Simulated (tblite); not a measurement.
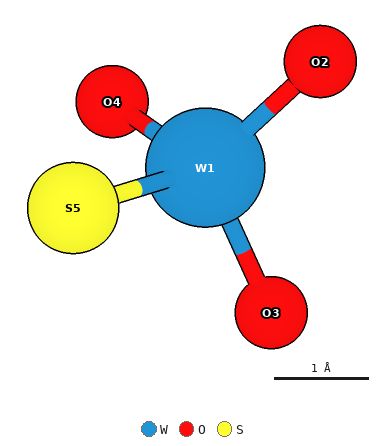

Fig. 1: The input geometry (ball-and-stick view, seen at a tilt; atoms are numbered from 1 in the order of the input). Sticks mark near contacts.

Geometry relaxation of WSO$_{3}$ (charge −2)

WSO$_{3}$, charge −2, computed with GFN1-xTB, R-SCC, GBSA solvent acetone (tblite 0.8.0).

The geometry comes from this level: GFN2-xTB.

The program's output:
```
Step     Time          Energy          fmax
BFGS:    0 20:03:37     -568.182603        2.201221
BFGS:    1 20:03:37     -568.306832        0.931378
BFGS:    2 20:03:37     -568.342147        0.603818
BFGS:    3 20:03:37     -568.346420        0.138534
converged: True after 3 steps
Potential energy: -20.886346 Eh
Dipole: 0.4803 D
W1 +1.3705
O2 -0.8717
O3 -0.8717
O4 -0.8715
S5 -0.7554
Final positions (angstrom):
W      0.051658     0.087952     0.037199
O      0.048862     0.045544     1.780415
O      1.686545     0.071288    -0.569138
O     -0.795457     1.499448    -0.537477
S     -0.991598    -1.704233    -0.711010
largest displacement 0.0514 angstrom
```

Trajectory as extended XYZ (Å, eV, eV/Å), 4 frames, from step=0 to step=3:
```
5
Properties=species:S:1:pos:R:3:forces:R:3 step=0 energy=-568.18260
W     0.0730    0.1242    0.0525   -0.9562  -1.6186  -0.6846
O     0.0445    0.0373    1.8136    0.1187   0.2222  -0.9119
O     1.7162    0.0634   -0.5848   -0.8150   0.2139   0.4300
O    -0.8176    1.5210   -0.5526    0.6077  -0.6032   0.4151
S    -1.0160   -1.7458   -0.7287    1.0448   1.7858   0.7515
5
Properties=species:S:1:pos:R:3:forces:R:3 step=1 energy=-568.30683
W     0.0593    0.1011    0.0427   -0.3409  -0.5905  -0.2435
O     0.0462    0.0405    1.8006    0.0788   0.1493  -0.6891
O     1.7045    0.0664   -0.5787   -0.6190   0.1431   0.3130
O    -0.8089    1.5124   -0.5466    0.4381  -0.4558   0.2990
S    -1.0011   -1.7203   -0.7179    0.4430   0.7540   0.3206
5
Properties=species:S:1:pos:R:3:forces:R:3 step=2 energy=-568.34215
W     0.0489    0.0830    0.0352    0.2099   0.3744   0.1477
O     0.0485    0.0448    1.7807    0.0454   0.0787  -0.1131
O     1.6867    0.0706   -0.5696   -0.0923   0.0799   0.0823
O    -0.7962    1.4992   -0.5380    0.1205  -0.0388   0.0832
S    -0.9878   -1.6976   -0.7083   -0.2834  -0.4942  -0.2001
5
Properties=species:S:1:pos:R:3:forces:R:3 step=3 energy=-568.34642
W     0.0517    0.0880    0.0372   -0.0551  -0.0945  -0.0398
O     0.0489    0.0455    1.7804    0.0501   0.0857  -0.0366
O     1.6865    0.0713   -0.5691   -0.0168   0.0880   0.0596
O    -0.7955    1.4994   -0.5375    0.0852   0.0364   0.0594
S    -0.9916   -1.7042   -0.7110   -0.0634  -0.1156  -0.0425
```

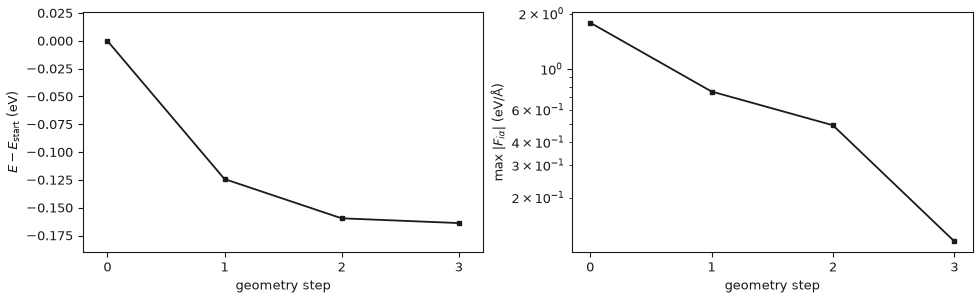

Fig. 2: Progress of the relaxation, step by step (steps are counted from 0).

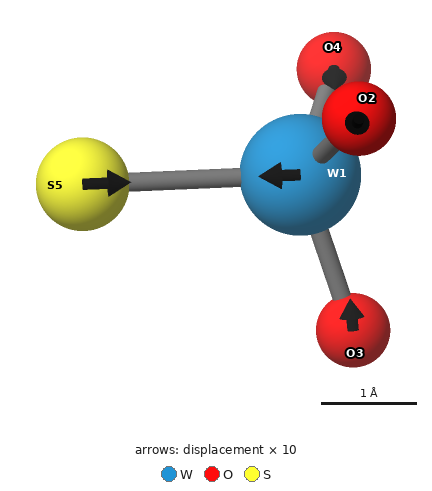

Fig. 3: The starting structure with the displacements as black arrows, magnified 10 times (ball-and-stick view, seen at a tilt). The two geometries are laid on each other by the best rigid fit. The energy falls by 0.164 eV in 3 geometry steps. Largest force component: 1.8 eV/Å at the start, 0.12 eV/Å at the end. S5 moves most after the best rigid fit: 0.051 Å. By element the largest moves are S 0.051 Å, W 0.045 Å, O 0.034 Å. Among the contacts that change: W1–S5 2.301 → 2.205 Å, W1–O2 1.763 → 1.744 Å. (Atoms are counted from 1 in the order of the input.)

The run was set up as follows.

Input file (calc.py):
```python
"""GFN1-xTB geometry optimisation with ASE"""
import json
import numpy as np
from ase import Atoms
from ase.units import Bohr
from tblite.ase import TBLite
from ase.units import Hartree
from ase.units import Debye
from ase.optimize import BFGS

molecule = Atoms(["W", "O", "O", "O", "S"], positions=Bohr * np.array([
    [0.137931, 0.234666, 0.099192],
    [0.084017, 0.070543, 3.427188],
    [3.243091, 0.119714, -1.105150],
    [-1.544964, 2.874217, -1.044225],
    [-1.920056, -3.299141, -1.377025],
]))
start = molecule.get_positions()

molecule.calc = TBLite(
    method="GFN1-xTB",
    charge=-2,
    solvation=("gbsa", "acetone", "reference"),
    verbosity=0,
)
opt = BFGS(molecule, trajectory="opt.traj", logfile="-")
done = opt.run(fmax=0.2, steps=400)
print("converged:", done, "after", opt.nsteps, "steps")
print(f"Potential energy: {molecule.get_potential_energy() / Hartree:.6f} Eh")
print(f"Dipole: {np.linalg.norm(molecule.get_dipole_moment()) / Debye:.4f} D")
for a, q in zip(molecule, molecule.get_charges()):
    print(f"{a.symbol}{a.index + 1} {q:+.4f}")
print("Final positions (angstrom):")
for a in molecule:
    print(f"{a.symbol:<2} {a.x:12.6f} {a.y:12.6f} {a.z:12.6f}")
print(f"largest displacement {np.linalg.norm(molecule.positions - start, axis=1).max():.4f} angstrom")
json.dump(dict(energy=molecule.get_potential_energy(), forces=molecule.get_forces().tolist(), dipole=molecule.get_dipole_moment().tolist(), charges=molecule.get_charges().tolist(),
               symbols=molecule.get_chemical_symbols(), start=start.tolist(), final=molecule.positions.tolist(), success=bool(done)), open("results.json", "w"))
```

Run as:
```bash
python calc.py
```

Key numbers:

```tsv
quantity	value
outcome	converged
total energy	−20.886346 hartree
largest force	0.139 eV/Å
hardware	1 thread of Intel Xeon @ 2.50GHz (Skylake/Cascade Lake), 189 GiB of memory available, shared host
wall time	1.8 s
peak memory	0.11 GiB
```

Notes:

Settings noted for this run: fmax. These settings are looser than, or depart from, a standard set-up, so the numbers are not reference values for this system.
